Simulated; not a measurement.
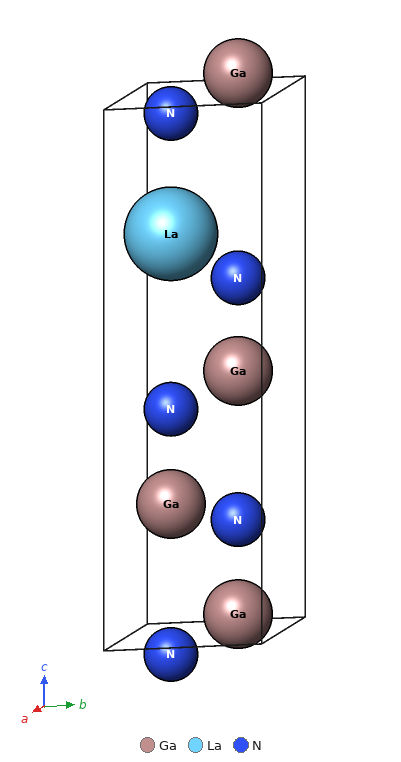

View slightly off an axis, drawn as a spheres-only model. Atoms at the boundary of the conventional unit cell (the box) are drawn once for each face, edge or corner they touch.

LaGa3N4, space group P3m1 (No. 156), a = 3.333 Å, b = 3.333 Å, c = 11.229 Å, α = 90.00°, β = 90.00°, γ = 120.00°. It goes back to a structure type filled with these elements by a generator (whether the compound takes this form wasn't checked). Earlier steps of the study, as a rule a relaxation of our own, may have changed the cell and positions, so they can lie some per cent off the listed ones. It went into a calculation with the program.

This one geometry was computed with an electronic-structure code (DFT, plane waves, PAW) at five levels of theory: PBE, HSE06, PBE0, PBE with spin-orbit coupling and r2SCAN. It was relaxed beforehand with r2SCAN.

> Which level gives the highest pressure at this volume, and what does that say about its equilibrium volume?

Highest: PBE (4.1 GPa) and PBE with spin-orbit coupling (4.1 GPa), which points to the largest equilibrium volume. Lowest, with the smallest volume: HSE06 (-0.3 GPa), PBE0 (-0.4 GPa) and r2SCAN (0.0 GPa). Levels within 0.5 GPa of each other can't be told apart.

> How does the band gap change with the level of theory?

PBE: a gap of 0.82 eV, indirect; PBE with spin-orbit coupling: a gap of 0.83 eV, indirect; r2SCAN: a gap of 1.15 eV, indirect; HSE06: a gap of 1.81 eV, indirect; PBE0: a gap of 2.48 eV, indirect.

> Collect the results in a table.

| level | cutoff (eV) | k-mesh of the run's cell | gap (eV) | pressure (GPa) |
| --- | --- | --- | --- | --- |
| PBE | 420 | 12×12×2 | 0.82 | 4.1 |
| HSE06 | 420 | 6×6×2 | 1.81 | -0.3 |
| PBE0 | 420 | 6×6×2 | 2.48 | -0.4 |
| PBE with spin-orbit coupling | 420 | 12×12×2 | 0.83 | 4.1 |
| r2SCAN | 500 | 12×12×2 | 1.15 | 0.0 |

Gaps are taken on the k-mesh, the band path or extra points of each run.

Run times: 5 timed runs behind this (inputs of 8 atoms) took 9.7 to 99 s of wall time each (median 55 s), on 4 threads of Arm Neoverse V2. Among them: PBE band structure, 9.7 s; r2SCAN single point, 16 s; HSE06 single point, 93 s; PBE0 single point, 99 s. Launch command: `dft run input.yaml --threads 4 --pin off --max-ram 6451MiB --backend cpu --events-out ev --progress --plain --runs-dir out`. This isn't a like-for-like benchmark. The hosts were shared, so the times are rough. The program was a development build.
